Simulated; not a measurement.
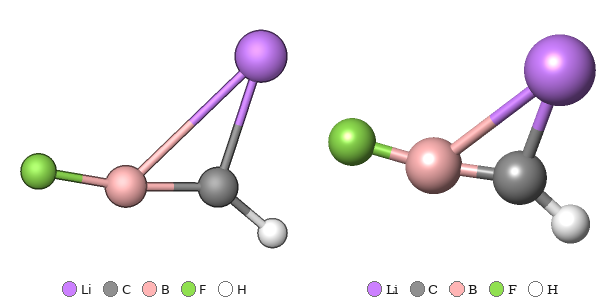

(Drawn from a calculation with the program.)

Both panels show the same species.

**Give the formula.**

CHBFLi, 5 atoms: 1 carbon, 1 hydrogen, 1 boron, 1 fluorine and 1 lithium.

**Count the bonded pairs by element.**

1 C–Li, 1 C–B, 1 C–H, 1 B–F, 1 B–Li. Sticks follow a distance rule.

**How many sets of symmetry-equivalent atoms are there?**

5: 1 Li, 1 C, 1 B, 1 F, 1 H.

**What is the point group of this geometry?**

Cs.

The PBE0-D4/def2-TZVP run behind this (5 atoms in its input) needed 14 s (wall time) on 2 threads of Arm Neoverse V1. The host was shared, so the time is rough. The program was a development build.
